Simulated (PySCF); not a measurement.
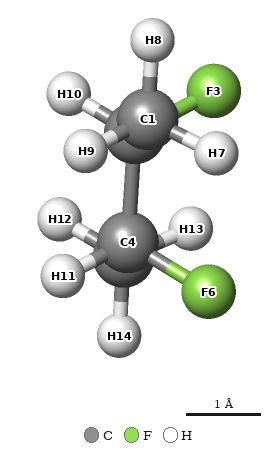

Starting structure of C4H8F2. Style: ball-and-stick. Shown from a free direction.

The start comes from MMFF94s.

Level of theory: PBE0-D3(BJ)/def2-SVP geometry optimisation, gas phase (PySCF 2.14.0, density-fitted response routines).

```xyz
14

C     1.9061   -0.0620    0.2072
C     0.4604    0.3811    0.3376
F     0.3833    1.6852   -0.0522
C    -0.4825   -0.4671   -0.5139
C    -1.9101    0.0465   -0.4737
F    -0.0667   -0.4531   -1.8122
H     2.2551    0.0432   -0.8252
H     2.5500    0.5701    0.8270
H     2.0339   -1.1029    0.5185
H     0.1547    0.3412    1.3886
H    -0.4549   -1.5095   -0.1789
H    -2.3050    0.0476    0.5465
H    -1.9710    1.0625   -0.8771
H    -2.5533   -0.5829   -1.0971
```

Where does the relaxation end?

The largest moves after the best rigid fit, 0.11 Å, are those of F3, F6 and H11. By element the largest moves are H 0.11 Å, F 0.11 Å, C 0.04 Å. Some distances before and after: C2–F3 1.363 → 1.382 Å, C2–H10 1.095 → 1.106 Å, C1–C2 1.518 → 1.509 Å, C2–C4 1.528 → 1.519 Å. Among the angles between lasting bonds that change: C4–C2–H10 110.0° → 107.3°, H7–C1–H8 106.9° → 109.2°. After 5 geometry steps the energy has fallen by 0.054 eV. The run took 30 s on 1 thread of Arm Neoverse V1 (shared host).

The structure at the end:

```xyz
14

C     1.9089   -0.0381    0.1757
C     0.4630    0.3536    0.3573
F     0.3177    1.6897    0.0335
C    -0.4947   -0.4760   -0.4812
C    -1.9013    0.0692   -0.5042
F    -0.0236   -0.5467   -1.7786
H     2.1888    0.0656   -0.8812
H     2.5562    0.6069    0.7855
H     2.0688   -1.0832    0.4794
H     0.1572    0.2403    1.4142
H    -0.4809   -1.5042   -0.0732
H    -2.3306    0.0813    0.5084
H    -1.8923    1.0961   -0.8937
H    -2.5373   -0.5546   -1.1470
```

The end point in the same view:

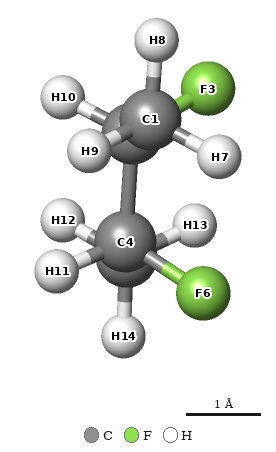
